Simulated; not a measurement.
**Run report: MgSnSb₂, single-point calculation (part 1 of 2)**

- system: MgSnSb₂ (P3m1, 4 atoms in the cell)
- method: DFT, HSE06, plane waves, PAW, no spin polarisation (unnamed code)

The structure was built on a prototype by a generator; it need not be a known phase. The geometry comes from this level: r2SCAN (a point of a series of strains). It belongs to a series of runs on one base structure; here: hydrostatic strain -0.6%. Figures and captions count atoms from 1; the log counts them from 0 in places.

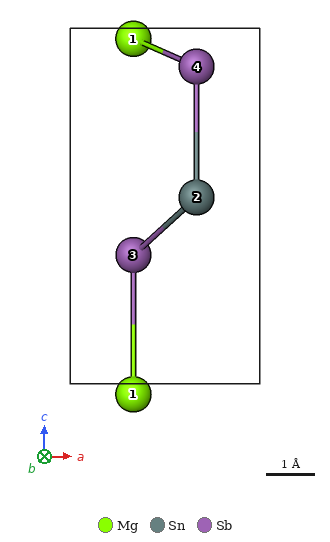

**Figure 1.** The input geometry (ball-and-stick view of the cell of the calculation, along the b axis; atoms are numbered from 1 in the order of the input).

The input:
```yaml
crystal:
  lattice:
    - [4.6031570196, 0.0, 0.0]
    - [-2.3015785098, 3.9864509166, 0.0]
    - [0.0, 0.0, 7.4837939475]
  atoms:
    - { symbol: Mg, position: [0.3333333333, 0.6666666667, -0.0294191203] }
    - { symbol: Sn, position: [0.6666666667, 0.3333333333, 0.5243226878] }
    - { symbol: Sb, position: [0.3333333333, 0.6666666667, 0.3626337215] }
    - { symbol: Sb, position: [0.6666666667, 0.3333333333, 0.892462711] }
kpoints:
  mp_grid: { grid: [6, 6, 2] }
  band_path:
    path:
      - [0.0, 0.0, 0.0]
      - [0.5, 0.0, 0.0]
      - [0.3333333333, 0.3333333333, 0.0]
      - [0.0, 0.0, 0.5]
      - [0.5, 0.0, 0.5]
      - [0.3333333333, 0.3333333333, 0.5]
      - [0.0, 0.0, 0.361979]
    npoints: 1
hamiltonian:
  xc: hse06
scf:
  occupations: { method: fermi_dirac, width: 0.02 }
  n_extra_bands: 5
output:
  forces: true
  stress: true
  eigenvalues: true
  write_density: true
  write_potential: true
  elf: true
  volumetric_format: npy
```

Machine: 4 threads of Arm Neoverse V1, 24 GiB of memory available, shared host.

Launch command:
```bash
dft run input.yaml --threads 4 --pin off --max-ram 3686MiB --backend cpu --events-out ev --progress --plain --runs-dir out
```

Log:
```
Warning: output.stress: scf.convergence.dr2_threshold = 1e-7 eV (the SCF's general default) is looser than the 4e-10 eV advised for a printed stress (1e-10 eV for each atom of the cell: 4). What an SCF threshold leaves in a stress goes as its square root, and in the free energy as the threshold itself, and one threshold admits the most on a small cell: of the crystals measured, under no hybrid functional and no lock of the moments, on runs that ended without the residual-converged pass, on stresses that held no estimate of that error, the worst erred by over 100 MPa in a component at 1e-7 eV an atom and by under 5 at 1e-10. Set scf.convergence.dr2_threshold to 4e-10 eV or tighter. The threshold is an SCF's pass mark: one that does not reach it within its budget of iterations ends unconverged, or closes short of it on a stop that the run arms, and scf.convergence.dr2_threshold's page says what that costs each kind of run
Warning: output.stress: scf.exx.energy_threshold = 1e-6 eV is looser than the 4e-8 eV advised for a stress under a hybrid functional (1e-8 eV for each atom of the cell: 4). Every SCF of the exchange loop can meet its threshold on dr2 while the loop round them stops early: no threshold on dr2 bounds what that leaves in the stress. Set scf.exx.energy_threshold to 4e-8 eV or tighter. The threshold is the loop's pass mark: a loop that does not reach it within its budget of cycles ends unconverged, and scf.exx.energy_threshold's page has the law
scf.n_extra_bands = 5 over 27 filled bands (N_el = 54.0): the run solves 32 bands
Engine: dft, aarch64-unknown-linux-gnu
Pseudopotentials: kind: paw
Pseudopotential: Mg, paw, valence charge 10, recommended cutoff 420 eV (normal), Mg.paw
Pseudopotential: Sn, paw, valence charge 14, recommended cutoff 420 eV (normal), Sn.paw
Pseudopotential: Sb, paw, valence charge 15, recommended cutoff 420 eV (normal), Sb.paw
Functional definition: HSE06
  parameter a = 0.25
  parameter omega = 0.11/bohr
  exchange = pbe_x - a*pbe_x_sr(omega) + a*exact_x_sr(omega)
  correlation = pbe_c
Crystal: 4 atoms, lattice volume = 137.330 Å³
Basis set: ecut = 420 eV, 2731 PW (Γ), exchange–correlation on 64×64×108 points (8 copies of the dense FFT grid, shifted against one another)
Bands: 32, of which v1, the nominal top of the filled ones, is band 27 counted from 1 (26 counted from 0)
Symmetry: 6 space group operations
Space group: P3m1 (ITA 156), of the structure as read, at distance tolerance 5.2e-5 Å
k-points: 14 of 72 (time reversal used)
Non-local potential: Mg, projectors of the file, l = 0: 3, l = 1: 2, l = 2: 1
Non-local potential: Sn, projectors of the file, l = 0: 2, l = 1: 2, l = 2: 2, l = 3: 2
Non-local potential: Sb, projectors of the file, l = 0: 2, l = 1: 2, l = 2: 2, l = 3: 2
PAW form: soft (Blöchl's): semilocal exchange-correlation on the pseudo side does not see the compensation charge
PAW frozen core: Mg, regenerated for the run's functional, and the local potential with it (the file was generated under x = pbe(κ = 0.804, μ = 0.2195149727645171), c = pbe(β = 0.06672455060314922))
PAW frozen core: Sn, regenerated for the run's functional, and the local potential with it (the file was generated under x = pbe(κ = 0.804, μ = 0.2195149727645171), c = pbe(β = 0.06672455060314922))
PAW frozen core: Sb, regenerated for the run's functional, and the local potential with it (the file was generated under x = pbe(κ = 0.804, μ = 0.2195149727645171), c = pbe(β = 0.06672455060314922))
PAW one-centre angular grid: Mg, 110 points (default); XC on 96 Gauss nodes
PAW one-centre angular grid: Sn, 590 points (default); XC on 64 Gauss nodes
PAW one-centre angular grid: Sb, 590 points (default); XC on 64 Gauss nodes
Initial density: superposition of atomic densities (neutral atoms: chi_scale 0, normalization atom), corrected by the library's trained network
Initial wavefunctions: pseudopotential atomic-orbital guess
Functional: x = pbe(κ = 0.804, μ = 0.2195149727645171), c = pbe(β = 0.06672455060314922), warm-up for x = pbe(κ = 0.804, μ = 0.2195149727645171) + 0.25 (exact − pbe) at short range (hse, ω = 0.20786987370883472 Å⁻¹), c = pbe(β = 0.06672455060314922); HSE06 as pw.x's `hse` composes it (authors' and Libxc's form: `xc: wpbeh`)
SCF iter   1: F=—  HF=-20917.374316 eV  |F-HF|=—  |Δ(HF+E_count)|=         —  Δρ=2.49e-3  dr2=7.77e-2  ethr=1.77e-3  ⟨swp⟩=8.0  Hψ=1797  notcnv=0
preconditioner: auto → none  [insulator: Δε(μ)=0.179 eV  Ē_g=7.179 eV  σ=0.020 eV  W_gap=0.52  n_scr=34 (ndim 8)  ℏωp=12.7 eV  f_vac=0.086  D(μ)=0.74/eV (n_scr^D=2)]
SCF iter   2: F=—  HF=-20917.369823 eV  |F-HF|=—  |Δ(HF+E_count)|=   4.49e-3  Δρ=2.56e-3  dr2=4.98e-2  ethr=1.44e-4  ⟨swp⟩=5.9  Hψ=1288  notcnv=0  defer=4
iter 3 solved again at ethr=1.36e-6 eV; its pass at ethr=9.23e-5 eV (dr2=7.35e-4 eV) is discarded
SCF iter   3: F=—  HF=-20917.356733 eV  |F-HF|=—  |Δ(HF+E_count)|=   1.31e-2  Δρ=6.65e-4  dr2=6.84e-4  ethr=1.36e-6  ⟨swp⟩=3.6  Hψ=2259  notcnv=0  defer=1
SCF iter   4: F=—  HF=-20917.356822 eV  |F-HF|=—  |Δ(HF+E_count)|=   8.91e-5  Δρ=2.03e-4  dr2=1.21e-4  ethr=1.27e-6  ⟨swp⟩=3.8  Hψ=1103  notcnv=0
SCF iter   5: F=—  HF=-20917.356847 eV  |F-HF|=—  |Δ(HF+E_count)|=   2.49e-5  Δρ=9.24e-5  dr2=4.81e-5  ethr=2.24e-7  ⟨swp⟩=4.0  Hψ=1030  notcnv=0
SCF iter   6: F=—  HF=-20917.356844 eV  |F-HF|=—  |Δ(HF+E_count)|=   2.37e-6  Δρ=4.77e-5  dr2=6.27e-6  ethr=8.91e-8  ⟨swp⟩=4.0  Hψ=947  notcnv=0
SCF iter   7: F=—  HF=-20917.356846 eV  |F-HF|=—  |Δ(HF+E_count)|=   2.27e-6  Δρ=1.79e-5  dr2=4.59e-7  ethr=1.16e-8  ⟨swp⟩=3.8  Hψ=1030  notcnv=0
SCF iter   8: F=-20917.356847 eV  HF=-20917.356847 eV  |F-HF|=5.46e-11  |Δ(HF+E_count)|=   4.88e-7  Δρ=6.65e-6  dr2=6.48e-8  ethr=8.50e-10  ⟨swp⟩=4.1  Hψ=1255  notcnv=0
SCF 1 converged in 8 iterations: F = -20917.356847 eV  dr2 = 6.48e-8
  greatest PAW one-centre occupation: 1.000 electrons in one spin orbital (limit 2), on the Mg atom at site 0 (counted from 0), in its partial waves of l = 0
Initial density: handed on by an earlier stage of this run
Initial wavefunctions: those handed on with the density
Functional: x = pbe(κ = 0.804, μ = 0.2195149727645171) + 0.25 (exact − pbe) at short range (hse, ω = 0.20786987370883472 Å⁻¹), c = pbe(β = 0.06672455060314922); HSE06 as pw.x's `hse` composes it (authors' and Libxc's form: `xc: wpbeh`)
Exchange kernel: α = 0.2500, screened, ω = 0.2079 Å⁻¹, Wigner–Seitz truncation, v(0) = 1040.3187 eV·Å³, q-mesh 6×6×2, nearest image of the exchange supercell L = 14.97 Å, pair-density grid 24×24×36, without the augmentation charges, whose exchange is taken in its separable form by FFT convolution over the k-point mesh (sized by the pseudopotential files, 27×27×54 at the most), smooth part of the exact exchange by density-matrix convolution
Frozen-core exchange: fock
iter 1 solved again at ethr=4.39e-5 eV; its pass at ethr=1.00e-1 eV (dr2=2.37e-2 eV) is discarded
SCF iter   1: F=—  HF=-20930.496357 eV  |F-HF|=—  |Δ(HF+E_count)|=         —  Δρ=4.67e-3  dr2=2.78e-2  ethr=4.39e-5  ⟨swp⟩=5.1  Hψ=2569  notcnv=0
preconditioner: auto → none  [insulator: Δε(μ)=0.280 eV  Ē_g=8.174 eV  σ=0.020 eV  W_gap=0.50  n_scr=34 (ndim 8)  ℏωp=12.7 eV  f_vac=0.084  D(μ)=0.69/eV (n_scr^D=2)]
SCF iter   2: F=—  HF=-20930.489123 eV  |F-HF|=—  |Δ(HF+E_count)|=   7.23e-3  Δρ=1.77e-3  dr2=7.35e-3  ethr=4.39e-5  ⟨swp⟩=4.8  Hψ=1133  notcnv=0
SCF iter   3: F=—  HF=-20930.488213 eV  |F-HF|=—  |Δ(HF+E_count)|=   9.11e-4  Δρ=9.17e-4  dr2=2.64e-3  ethr=8.94e-6  ⟨swp⟩=4.2  Hψ=1099  notcnv=0
SCF iter   4: F=—  HF=-20930.499976 eV  |F-HF|=—  |Δ(HF+E_count)|=   1.18e-2  Δρ=8.03e-4  dr2=5.40e-4  ethr=2.37e-6  ⟨swp⟩=4.2  Hψ=1409  notcnv=0
SCF iter   5: F=—  HF=-20930.499892 eV  |F-HF|=—  |Δ(HF+E_count)|=   8.35e-5  Δρ=1.18e-4  dr2=4.93e-5  ethr=9.16e-7  ⟨swp⟩=3.0  Hψ=871  notcnv=0
SCF iter   6: F=—  HF=-20930.500169 eV  |F-HF|=—  |Δ(HF+E_count)|=   2.76e-4  Δρ=1.02e-4  dr2=3.12e-5  ethr=2.48e-8  ⟨swp⟩=4.9  Hψ=1547  notcnv=0
SCF iter   7: F=-20930.500159 eV  HF=-20930.500162 eV  |F-HF|=3.18e-6  |Δ(HF+E_count)|=   6.20e-6  Δρ=2.47e-5  dr2=4.22e-6  ethr=2.48e-8  ⟨swp⟩=4.0  Hψ=1005  notcnv=0
SCF 2 stopped early in 7 iterations: F = -20930.500159 eV  dr2 = 4.22e-6
  Residual-converged pass: ⟨swp⟩=4.9  Hψ=1414  notcnv=0  max |occ|·‖R‖ = 6.5e-6 eV (tolerance 6.7e-6 eV)  dr2=4.50e-6  dr2_onsite=9.42e-8  max |Δocc| = 4.3e-10
hybrid outer 1: dexx = +1.381e-2 eV, tail = 1.06e-4 eV
Exchange kernel: α = 0.2500, screened, ω = 0.2079 Å⁻¹, Wigner–Seitz truncation, v(0) = 1040.3187 eV·Å³, q-mesh 6×6×2, nearest image of the exchange supercell L = 14.97 Å, pair-density grid 24×24×36, without the augmentation charges, whose exchange is taken in its separable form by FFT convolution over the k-point mesh (sized by the pseudopotential files, 27×27×54 at the most), smooth part of the exact exchange by density-matrix convolution
Frozen-core exchange: fock
SCF iter   1: F=—  HF=-20930.499878 eV  |F-HF|=—  |Δ(HF+E_count)|=         —  Δρ=3.46e-5  dr2=1.98e-6  ethr=9.81e-7  ⟨swp⟩=4.5  Hψ=1015  notcnv=0
preconditioner: auto → none  [insulator: Δε(μ)=0.232 eV  Ē_g=8.173 eV  σ=0.020 eV  W_gap=0.50  n_scr=34 (ndim 8)  ℏωp=12.7 eV  f_vac=0.085  D(μ)=0.69/eV (n_scr^D=2)]
SCF iter   2: F=—  HF=-20930.499880 eV  |F-HF|=—  |Δ(HF+E_count)|=   2.38e-6  Δρ=2.22e-5  dr2=1.61e-6  ethr=3.39e-9  ⟨swp⟩=4.9  Hψ=1427  notcnv=0
SCF iter   3: F=—  HF=-20930.499880 eV  |F-HF|=—  |Δ(HF+E_count)|=   4.36e-7  Δρ=7.52e-6  dr2=7.29e-8  ethr=2.87e-9  ⟨swp⟩=3.2  Hψ=899  notcnv=0
SCF iter   4: F=—  HF=-20930.499880 eV  |F-HF|=—  |Δ(HF+E_count)|=   1.13e-7  Δρ=2.80e-6  dr2=7.66e-9  ethr=1.17e-10  ⟨swp⟩=4.5  Hψ=1358  notcnv=0  defer=2
SCF iter   5: F=—  HF=-20930.499880 eV  |F-HF|=—  |Δ(HF+E_count)|=   1.43e-9  Δρ=7.80e-7  dr2=8.20e-10  ethr=1.31e-11  ⟨swp⟩=4.1  Hψ=1088  notcnv=0  defer=1
SCF iter   6: F=-20930.499880 eV  HF=-20930.499880 eV  |F-HF|=2.76e-10  |Δ(HF+E_count)|=   2.25e-9  Δρ=3.63e-7  dr2=3.30e-10  ethr=1.61e-12 (applied; sched 1.00e-12)  ⟨swp⟩=4.4  Hψ=1258  notcnv=0  defer=2
SCF 3 converged in 6 iterations: F = -20930.499880 eV  dr2 = 3.30e-10
  Residual-converged pass: ⟨swp⟩=3.3  Hψ=1029  notcnv=0  max |occ|·‖R‖ = 2.7e-7 eV (tolerance 2.7e-7 eV)  dr2=3.28e-10  dr2_onsite=2.24e-11  max |Δocc| = 3.1e-13
```

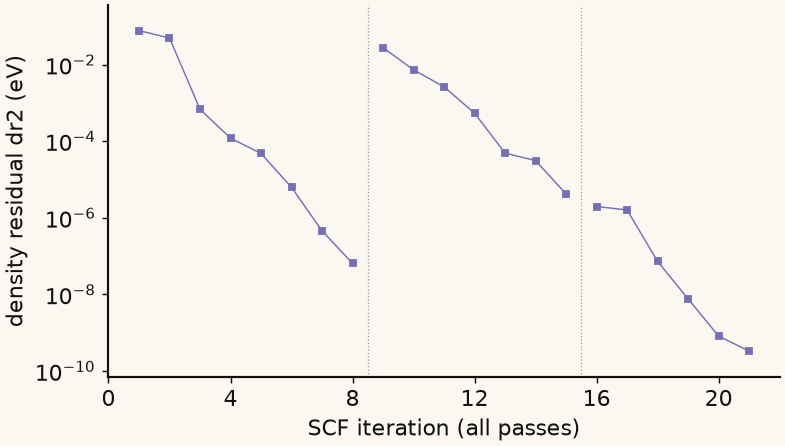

**Figure 2.** Convergence of the self-consistent field: density residual dr2 against the SCF iteration. The run starts with a semilocal functional; after that each stretch between dotted lines is one SCF of the hybrid functional between two exact rebuilds of the exchange operator by the outer loop. Early passes are stopped at a loose threshold. The passes take 8, 7 and 6 iterations.

```
hybrid outer 2: dexx = +1.168e-6 eV, tail = 2.85e-8 eV, Δε = 2.28e-3 eV (about 6.81e-5 eV left of the loop's levels), ΔF = 3.99e-3 eV/Å (tail 6.85e-4)
NSCF: frozen V_eff on 7 k-points
hybrid SCF converged: 2 outer / 13 inner (+8 warm-up), last move |dexx| = 1.17e-6 eV, tail = 2.85e-8 eV
Stability not checked: this state was not tested for a lower state beside it, because the functional holds exact exchange (a hybrid, or Hartree-Fock), whose exchange loop this test does not read (fock_operator; see scf.lower_state_search)
Free energy (F): -20930.499880 eV
Frozen-core exchange: fock
Harris-Foulkes:  -20930.499880 eV  (|F-HF|=2.76e-10)
Internal energy: -20930.499108 eV  (E = F + TS)
E sigma→0 (E₀):  -20930.499494 eV
Entropy (-TS):   -0.000772 eV (-0.193 meV/atom)
Fermi energy:    6.137878 eV
--- Per-component energies (eV) ---
  E_band       = -1039.521522
  E_kinetic    = 675.405429
  E_local      = -6717.703509  (includes V_loc(G=0)·N_el)
  E_nonlocal   = 787.202199
  E_hartree    = 3022.425260
  E_xc         = -545.108404
  E_vxc        = -260.631138  (∫ρ·V_xc dr)
  E_exx        = -168.717213  (= α·E_x^exact, valence–valence)
  E_paw        = -13571.461709  (= ΣΔE_a)
  E_vpaw       = -1231.210405  (= ΣTr[D̂ρ^β])
  E_aug_tail   = -0.000006  (compensation charges beyond the density's cutoff)
  E_ewald      = -4412.815767
  E_core_change = 0.274613  (= ΣΔE_core)
  E_smearing   = -0.000772  (= −TS)
  E_closure    = -0.000000  (closes the sum)
  Σ components = -20930.499880   (vs F -20930.499880, Δ=0.00e0)
--- Forces (eV/Å), atoms counted from 1 ---
  atom   1  Mg    -0.00000000     0.00000000    -0.02763422
  atom   2  Sn    -0.00000000     0.00000000    -0.01334057
  atom   3  Sb    -0.00000000     0.00000000     0.03876988
  atom   4  Sb     0.00000000    -0.00000000     0.00208822
  max |Σ_I F_I| component: 1.17e-4 eV/Å
--- Stress (GPa, compression-positive) ---
        0.432222       0.000000       0.000000
        0.000000       0.432222      -0.000000
        0.000000      -0.000000       0.403243
  P = ⅓ Tr σ = 0.4226 GPa (4.226 kbar)
--- Band table (eV; the first three rows and the last of 14) ---
  k-point 0: bands = ["-74.6038", "-39.5152", "-39.4795", "-39.4795", "-25.3239", "-25.3239", "-25.2480", "-25.2480", "-25.2284", "-24.1345", "-24.0564", "-24.0564", "-23.9193", "-23.9193", "-17.9480", "-17.9480", "-17.9204", "-17.8986", "-17.8986", "-5.9574", "-3.7719", "-0.3803", "4.4905", "4.4905", "5.2039", "5.8293", "6.1379", "6.1379", "8.7133", "8.7133", "8.8573", "10.0944"]
```

Cost: the HSE06 single point behind this (4 atoms in its input) took 1.9 min of wall time on 4 threads of Arm Neoverse V1. The machine was shared, so the time is rough. The unnamed code was a development build.
